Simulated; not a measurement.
**W2C monolayer: modes against uniaxial strain along the armchair direction, normal to a, with the width clamped**

Aim: how do the optical modes of W2C monolayer shift and split under this strain?

Main program and level: unnamed code; DFT PBE, scalar-relativistic, plane waves, PAW; PAW set soft_1.

**1. Starting point**

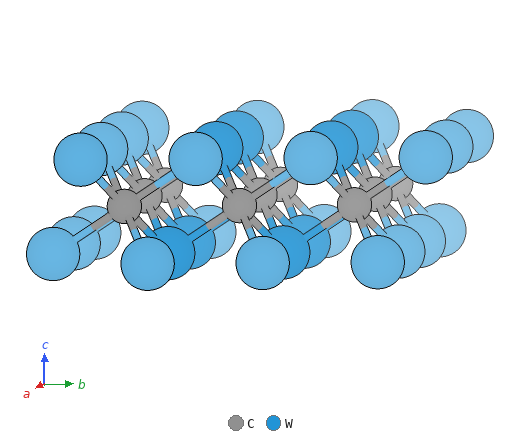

The cell as given, slightly off an axis (carbon grey, tungsten blue). 2×2×1 cells are drawn. Some periodic images of atoms are drawn too.

The cell holds 3 atoms: 1 C and 2 W. Cell: a = 2.900 Å, b = 2.900 Å, c = 28.600 Å, α = 90.0°, β = 90.0°, γ = 120.0°. Vacuum lies along c. The height across the vacuum is the one that the program set for its solve, not the one typed.

**2. A rough relaxation first**

The start is far from rest, so a relaxation with loose tolerances brings it close first. The program lengthens the typed cell of 20.0 Å along the normal to 28.6 Å, as its cut-off of the electrostatics needs, and moves no atom.

File input.yaml:

```yaml
crystal:
  lattice:
    - [2.9, 0.0, 0.0]
    - [-1.45, 2.51147, 0.0]
    - [0.0, 0.0, 20.0]
  atoms:
    - { symbol: C, position: [0.0, 0.0, 0.5] }
    - { symbol: W, position: [0.333333, 0.666667, 0.56] }
    - { symbol: W, position: [0.666667, 0.333333, 0.44] }
  periodic: [true, true, false]
kpoints:
  mp_grid: { grid: [9, 9, 1] }
hamiltonian:
  xc: pbe
  pseudopotentials: { kind: paw, paw: { folder: soft_1 } }
scf:
  occupations: { method: gaussian, width: 0.1 }
output:
  forces: true
  stress: true
  eigenvalues: true
relax:
  adjacent_minimum: "off"
  f_tol: 0.05
  max_steps: 80
  cell: { stress_2d_tol: 0.02 }
```

Launch:

```sh
$ dft run input.yaml --threads 4 --pin off --max-ram 16384MiB --backend cpu --events-out ev --progress --plain --runs-dir out
```

Numbers of over 12 decimals in the logs are rounded to 6 here.

The log of the run:

```text
[...]
F+E_penalty+E_count = -21019.73371604 eV   max|allowed force component| = 1.295e-3 eV/Å   (the final SCF, on the basis selected at the relaxed cell)
  cell:  # Å, volume = 203.6850 Å³
    - [2.867683, 0, 0]
    - [-1.433842, 2.483487, 0]
    - [0, 0, 28.6]
  atoms:
    - { symbol: C, position: [0, 0, 0.349650] }
    - { symbol: W, position: [0.333333, 0.666667, 0.396291] }
    - { symbol: W, position: [0.666667, 0.333333, 0.303010] }
[key lines of the parts left out:]
SCF converged after 7 iterations
Free energy (F): -21019.733716 eV
Fermi energy:    -5.190260 eV
P = ½ c Tr σ = -0.0046 N/m
```

The job ended after 13 s (4 threads of Arm Neoverse V2, shared host; peak memory 0.47 GiB).

Relaxation path:

```
step  energy less that of the first step (eV)  largest force component (eV/Å)  volume (Å³)
   1                                   0.0000                          1.4053       208.30
   2                                  -0.0969                          0.2490       218.72
   3                                  -0.1108                          0.2106       215.36
   4                                  -0.1339                          0.8797       202.83
   5                                  -0.1566                          0.4684       206.48
   6                                  -0.1765                          0.3425       204.56
   7                                   0.3718                          2.0833       188.32
   8                                  -0.1836                          0.0756       203.70
   9                                  -0.1839                          0.0026       203.56
  10                                  -0.1839                          0.0009       203.73
  11                                  -0.1839                          0.0014       203.69
 12*                                  -0.1831                          0.0013       203.69
```

Relaxation steps marked * repeat the geometry before them on a plane-wave basis chosen anew for their cell, so energy and pressure can jump there. Relaxation step 7 was tried and not accepted.

Forces are held to the 12 operations that the run works with; a distortion that breaks them can't arise in this run.

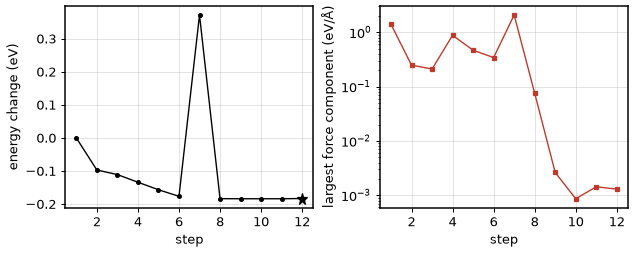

Energy and largest force along the relaxation. Stars mark steps on a basis chosen anew.

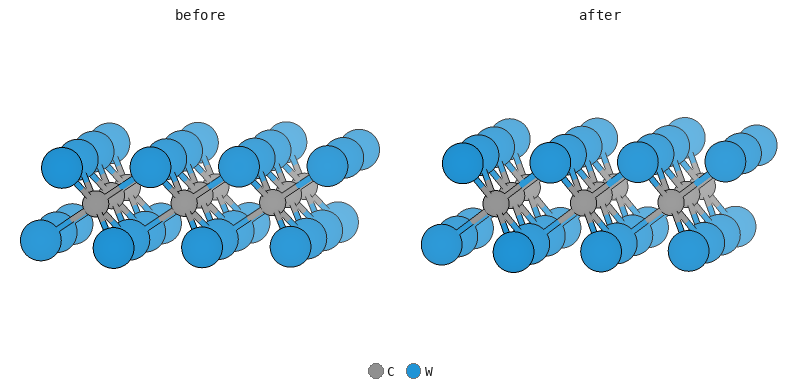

Before and after, at one scale.

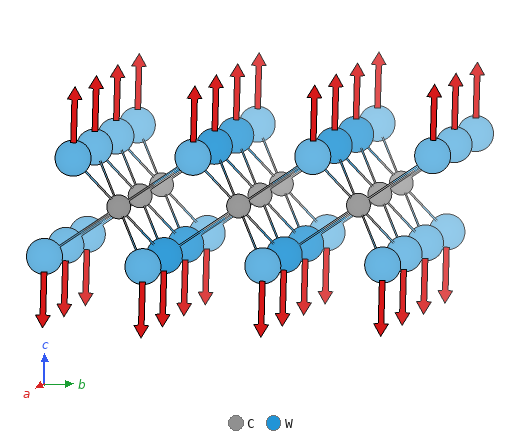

Displacements in the relaxation, exaggerated, measured against the changing cell; the longest in the cell stands for 0.13 Å. 2×2×1 cells are drawn. Some periodic images of atoms are drawn too.

```
cell as run  before  after  change
      a (Å)   2.900  2.868  -1.1 %
      b (Å)   2.900  2.868  -1.1 %
```

The atoms that moved most (Å, along periodic axes as changes of fractional coordinates times the final cell, across vacuum about the mean position):

```
atom     dx     dy      dz  length
  W3  0.000  0.000  -0.134   0.134
  W2  0.000  0.000   0.134   0.134
```

Final coordinates:

```
C W
1.0
     2.86768    0.00000    0.00000
    -1.43384    2.48349    0.00000
     0.00000    0.00000   28.60000
C W
1 2
Direct
  0.00000 0.00000 0.34965
  0.33333 0.66667 0.39629
  0.66667 0.33333 0.30301
```

Numbers from this step:

| Property | Result |
| --- | --- |
| gap on the k-mesh | 0 eV |
| area per atom | 2.374 Å² |

The relaxation ends with a largest force component of 0.0013 eV/Å.

**3. Relaxation**

Harmonic phonons are second derivatives at a point where the forces vanish, and they are wanted at zero stress, so atoms and cell are relaxed first.

File input.yaml:

```yaml
crystal:
  lattice:
    - [2.8676834885, 0.0, 0.0]
    - [-1.4338417442, 2.483486751, 0.0]
    - [0.0, 0.0, 28.6]
  atoms:
    - { symbol: C, position: [0.0, 0.0, 0.3496503497] }
    - { symbol: W, position: [0.3333333333, 0.6666666667, 0.3962911893] }
    - { symbol: W, position: [0.6666666667, 0.3333333333, 0.30300951] }
  periodic: [true, true, false]
kpoints:
  mp_grid: { grid: [18, 18, 1] }
hamiltonian:
  xc: pbe
  pseudopotentials: { kind: paw, paw: { folder: soft_1 } }
scf:
  occupations: { method: gaussian, width: 0.1 }
output:
  forces: true
  stress: true
  eigenvalues: true
  write_density: true
  write_potential: true
  elf: true
  volumetric_format: npy
relax:
  adjacent_minimum: "off"
  f_tol: 0.005
  max_steps: 80
  cell: { stress_2d_tol: 0.02 }
```

The log of the run:

```text
[...]
Crystal: 3 atoms, lattice volume = 203.685 Å³
Basis set: ecut = 420 eV, 3983 PW (Γ), exchange–correlation on 40×40×384 points (8 copies of the dense FFT grid, shifted against one another)
Bands: 20, of which v1, the nominal top of the filled ones, is band 16 counted from 1 (15 counted from 0)
Symmetry: 12 space group operations
[...]
k-points: 37 of 324
[...]
SCF iter   1: F=—  HF=-21022.477126 eV  |F-HF|=—  |Δ(HF+E_count)|=         —  Δρ=5.42e-2  dr2=1.35e1  ethr=3.10e-3  ⟨swp⟩=11.6  Hψ=6109  notcnv=0
[...]
SCF iter   9: F=-21019.724581 eV  HF=-21019.724581 eV  |F-HF|=2.72e-8  |Δ(HF+E_count)|=   1.33e-8  Δρ=2.67e-6  dr2=1.06e-8  ethr=3.13e-10  ⟨swp⟩=23.4  Hψ=10114  notcnv=0
SCF 1 converged in 9 iterations: F = -21019.724581 eV  dr2 = 1.06e-8
[...]
relax step   1: F+E_penalty+E_count = -21019.72458130 eV  Δ(F+E_penalty+E_count) = +0.000e0 eV  max|allowed force component| = 9.976e-2 eV/Å  Δτ_max = 0.0000 Å  P = +0.279 N/m  Ω = 203.685 Å³  fix = [c, alpha, beta]  reactions: c +0.000 N/m  (9 SCF iters, dr2 threshold 1.00e-7 eV, accepted)
Crystal: 3 atoms, lattice volume = 205.053 Å³
Basis set: ecut = 420 eV, 3995 PW (Γ), exchange–correlation on 40×40×384 points (8 copies of the dense FFT grid, shifted against one another)
[...]
SCF iter   5: F=-21019.725786 eV  HF=-21019.725786 eV  |F-HF|=1.73e-7  |Δ(HF+E_count)|=   5.68e-7  Δρ=6.25e-6  dr2=1.12e-7  ethr=9.37e-10  ⟨swp⟩=21.2  Hψ=10042  notcnv=0
SCF 2 converged in 5 iterations: F = -21019.725786 eV  dr2 = 1.12e-7
relax step   2: F+E_penalty+E_count = -21019.72578578 eV  Δ(F+E_penalty+E_count) = -1.204e-3 eV  max|allowed force component| = 4.403e-2 eV/Å  Δτ_max = 0.0108 Å  P = -0.337 N/m  Ω = 205.053 Å³  energy of the carried Pulay correction = -2.510e-4 eV  fix = [c, alpha, beta]  reactions: c -0.000 N/m  (5 SCF iters, dr2 threshold 3.00e-7 eV, accepted)
Crystal: 3 atoms, lattice volume = 204.610 Å³
[...]
SCF iter   5: F=-21019.725609 eV  HF=-21019.725609 eV  |F-HF|=1.54e-8  |Δ(HF+E_count)|=   1.57e-7  Δρ=5.73e-6  dr2=7.63e-8  ethr=5.54e-10  ⟨swp⟩=23.1  Hψ=9408  notcnv=0
SCF 3 converged in 5 iterations: F = -21019.725609 eV  dr2 = 7.63e-8
relax step   3: F+E_penalty+E_count = -21019.72560883 eV  Δ(F+E_penalty+E_count) = +1.769e-4 eV  max|allowed force component| = 7.888e-2 eV/Å  Δτ_max = 0.0048 Å  P = +0.537 N/m  Ω = 204.610 Å³  energy of the carried Pulay correction = -1.698e-4 eV  fix = [c, alpha, beta]  (5 SCF iters, dr2 threshold 1.77e-7 eV, rejected (line search))
[...]
relax step   4: F+E_penalty+E_count = -21019.72596330 eV  Δ(F+E_penalty+E_count) = -1.775e-4 eV  max|allowed force component| = 6.332e-4 eV/Å  Δτ_max = 0.0015 Å  P = -0.001 N/m  Ω = 204.856 Å³  energy of the carried Pulay correction = -2.149e-4 eV  fix = [c, alpha, beta]  reactions: c -0.000 N/m  (9 SCF iters, accepted)
[...]
SCF iter   6: F=-21019.726173 eV  HF=-21019.726173 eV  |F-HF|=0.00e0  |Δ(HF+E_count)|=   1.74e-9  Δρ=1.11e-8  dr2=1.74e-13  ethr=1.00e-12  ⟨swp⟩=14.2  Hψ=5637  notcnv=0
SCF 5 converged in 6 iterations: F = -21019.726173 eV  dr2 = 1.74e-13
relax step   5: F+E_penalty+E_count = -21019.72617260 eV  Δ(F+E_penalty+E_count) = -2.093e-4 eV  max|allowed force component| = 6.602e-4 eV/Å  Δτ_max = 0.0000 Å  P = +0.002 N/m  Ω = 204.856 Å³  fix = [c, alpha, beta]  reactions: c +0.000 N/m  stress off target by 2.27e-3 N/m on what of the cell is left free  SCF on the basis re-selected at this cell (its energy is not comparable with the rows above)  (6 SCF iters)
basis re-selected at this cell: Δ(F+E_penalty+E_count) = -2.093e-4 eV, ΔP = +0.004 N/m vs the last step (what re-selecting the basis moved, of the pressure what is left beyond the Pulay correction that the steps carried, after the strain that the cell walked since its last selection, with what the two solves' SCF thresholds leave and, on support functions, any second-order correction that the steps lacked; it is no m [...]
SCF converged after 6 iterations
Free energy (F): -21019.726173 eV
[...]
Internal energy: -21019.719601 eV  (E = F + TS)
E sigma→0 (E₀):  -21019.722887 eV
Entropy (-TS):   -0.006572 eV (-2.191 meV/atom)
Fermi energy:    -5.195853 eV
[...]
--- Forces (eV/Å), atoms counted from 1 ---
  atom   1  C      0.00000000     0.00000000     0.00000000
  atom   2  W      0.00000000     0.00000000    -0.00066017
  atom   3  W      0.00000000    -0.00000000     0.00066017
  max |Σ_I F_I| component: 1.08e-19 eV/Å
--- 2D stress c σ (N/m, compression-positive) ---
        0.002272      -0.000000      -0.000000
       -0.000000       0.002272      -0.000000
       -0.000000      -0.000000       0.000000
  P = ½ c Tr σ = 0.0023 N/m
--- Band table (eV; the first three rows and the last of 37) ---
  k-point 0: bands = [... 12 lower, -8.9202, -6.2010, -6.1390, -5.9977, -5.9977, -3.9454, -3.9454, -3.5807]
  k-point 1: bands = [... 12 lower, -8.8373, -6.3049, -6.1632, -6.0588, -5.8935, -4.2779, -4.1204, -3.5259]
  k-point 2: bands = [... 12 lower, -8.6539, -6.6438, -6.5185, -5.9016, -5.5863, -4.5188, -4.3056, -3.5053]
  k-point 36: bands = [... 12 lower, -6.7130, -6.6241, -6.6241, -5.9627, -3.4762, -3.4762, -2.2677, -2.2677]
--- Relaxed structure (4 steps of the walk, 3 accepted, 1 SCFs on fresh bases) ---
[...]
cell:  # Å, volume = 204.8560 Å³
    - [2.875915, -2.895051341474056e-11, 0]
    - [-1.437957, 2.490615, 0]
    - [0, 0, 28.6]
  atoms:
    - { symbol: C, position: [0, 0, 0.349650] }
    - { symbol: W, position: [0.333333, 0.666667, 0.395861] }
    - { symbol: W, position: [0.666667, 0.333333, 0.303440] }
```

It took 14 s on 4 threads; peak memory 0.55 GiB; 52 s of CPU time.

The steps of the relaxation:

```
step  energy less that of the first step (eV)  largest force component (eV/Å)  volume (Å³)
   1                                   0.0000                          0.0998       203.69
   2                                  -0.0012                          0.0440       205.05
   3                                  -0.0010                          0.0789       204.61
   4                                  -0.0014                          0.0006       204.86
  5*                                  -0.0016                          0.0007       204.86
```

Relaxation steps marked * repeat the geometry before them on a plane-wave basis chosen anew for their cell, so energy and pressure can jump there. Relaxation step 3 was tried and not accepted.

The run keeps the 12 symmetry operations that it works with, so distortions that break them were not tested.

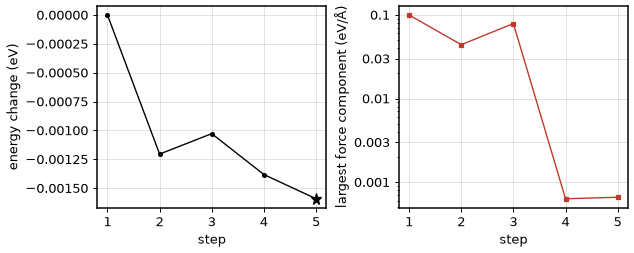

Energy and largest force along the relaxation. Stars mark steps on a basis chosen anew.

```
cell as run  before  after  change
      a (Å)   2.868  2.876  +0.3 %
      b (Å)   2.868  2.876  +0.3 %
```

The atoms that moved most (Å, along periodic axes as changes of fractional coordinates times the final cell, across vacuum about the mean position):

```
atom     dx     dy      dz  length
  W3  0.000  0.000   0.012   0.012
  W2  0.000  0.000  -0.012   0.012
```

The relaxed structure:

```xyz
3
Lattice="2.8759 0.0000 0.0000 -1.4380 2.4906 0.0000 0.0000 0.0000 28.6000" Properties=species:S:1:pos:R:3
C     0.0000    0.0000   10.0000
W     0.0000    1.6604   11.3216
W     1.4380    0.8302    8.6784
```

Numbers from this step:

* area per atom: 2.388 Å²

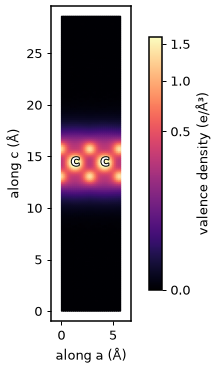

Valence density in the ac plane at fractional y = 0.000, with atoms of C within 0.2 Å of it. It is the smooth field of the valence electrons, not physical close to the nuclei. The map starts off the cell's origin, so that atoms lie inside it. The colour scale is stretched toward low values.

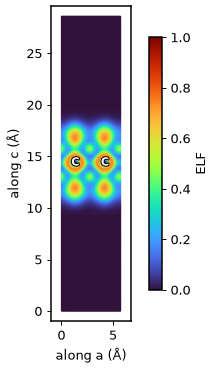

ELF in the ac plane at fractional y = 0.000, with atoms of C within 0.2 Å of it. It is the smooth field of the valence electrons, not physical close to the nuclei. The map starts off the cell's origin, so that atoms lie inside it.

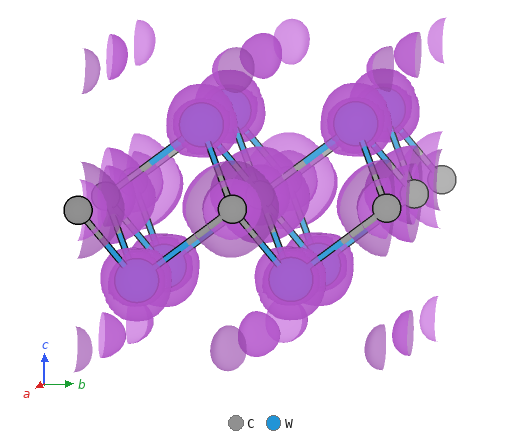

Surface of ELF = 0.68. 2×2×1 cells are drawn.

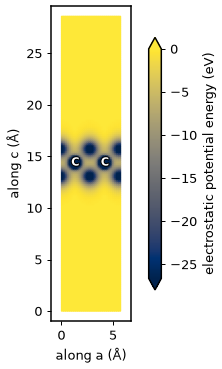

Electrostatic potential energy in the ac plane at fractional y = 0.000, with atoms of C within 0.2 Å of it. With pseudopotentials it is smooth inside the atoms' cores, unlike the true potential. The map starts off the cell's origin, so that atoms lie inside it.

The cell grew by 0.3 % in its periodic edges. First to last step the energy falls by 0.002 eV, across changes of basis; the largest move, 0.012 Å, is that of W3 and 1 other atom alike.

**4. Tight relaxation**

Phonons need small forces and stress, so the relaxation is finished with tight tolerances on 18×18×1 k points.

input.yaml, the sections that differ from step 3:

```yaml
crystal:
  lattice:
    - [2.8759148735, 0.0, 0.0]
    - [-1.4379574367, 2.4906153396, 0.0]
    - [0.0, 0.0, 28.6]
  atoms:
    - { symbol: C, position: [0.0, 0.0, 0.3496503497] }
    - { symbol: W, position: [0.3333333333, 0.6666666667, 0.3958610349] }
    - { symbol: W, position: [0.6666666667, 0.3333333333, 0.3034396644] }
  periodic: [true, true, false]
scf:
  occupations: { method: methfessel_paxton, width: 0.2 }
relax:
  adjacent_minimum: "off"
  f_tol: 0.001
  max_steps: 60
  cell: { stress_2d_tol: 0.002 }
# kpoints, hamiltonian, output: as in step 3
```

The log of the run:

```text
[...]
Crystal: 3 atoms, lattice volume = 204.856 Å³
Basis set: ecut = 420 eV, 3995 PW (Γ), exchange–correlation on 40×40×384 points (8 copies of the dense FFT grid, shifted against one another)
Bands: 20, of which v1, the nominal top of the filled ones, is band 16 counted from 1 (15 counted from 0)
Symmetry: 12 space group operations
[...]
k-points: 37 of 324
[...]
--- Relaxed structure (4 steps of the walk, 3 accepted, 1 SCFs on fresh bases) ---
[...]
cell:  # Å, volume = 204.5731 Å³
    - [2.873928, -2.884764195148108e-11, 0]
    - [-1.436964, 2.488895, 0]
    - [0, 0, 28.6]
  atoms:
    - { symbol: C, position: [0, 0, 0.349650] }
    - { symbol: W, position: [0.333333, 0.666667, 0.395966] }
    - { symbol: W, position: [0.666667, 0.333333, 0.303335] }
[key lines of the parts left out:]
SCF converged after 6 iterations
Free energy (F): -21019.722798 eV
Fermi energy:    -5.200163 eV
P = ½ c Tr σ = -0.0009 N/m
```

Wall time 14 s (4 threads); peak memory 0.55 GiB.

Little changed from the start: no atom moved by 0.005 Å and no cell edge by 0.1 %.

Numbers from this step:

* area per atom: 2.384 Å²

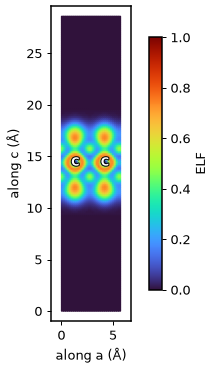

ELF in the ac plane at fractional y = 0.000, with atoms of C within 0.2 Å of it. It is the smooth field of the valence electrons, not physical close to the nuclei. The map starts off the cell's origin, so that atoms lie inside it.

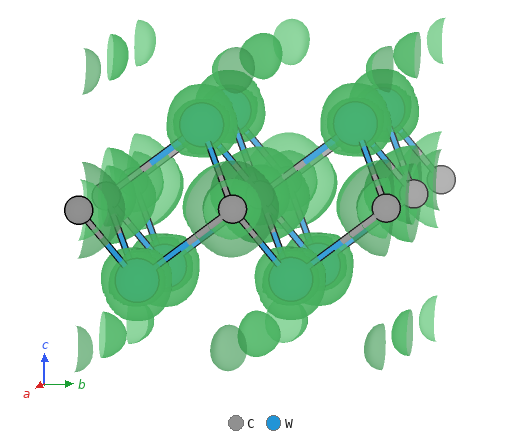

Surface of ELF = 0.68. 2×2×1 cells are drawn.

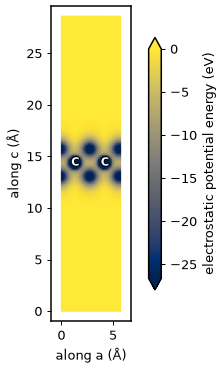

Electrostatic potential energy in the ac plane at fractional y = 0.000, with atoms of C within 0.2 Å of it. With pseudopotentials it is smooth inside the atoms' cores, unlike the true potential. The map starts off the cell's origin, so that atoms lie inside it.

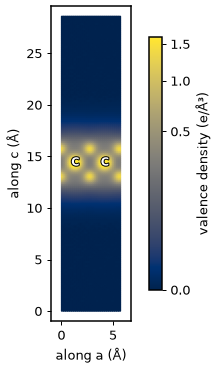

Valence density in the ac plane at fractional y = 0.000, with atoms of C within 0.2 Å of it. It is the smooth field of the valence electrons, not physical close to the nuclei. The map starts off the cell's origin, so that atoms lie inside it. The colour scale is stretched toward low values.

The largest force component left is 0.010 meV/Å, within the tolerances set.

(Continued in part 2 of 3.)

[Logs are printed without paths, hosts, clocks, repeated set-up lines and the standing remarks that a program may print on its own settings, such as how far it seeks lower states.]

[Hosts, paths, dates, database ids (printed as entryN), source tags and the programs' standing remarks are cut or masked in the printed files.]
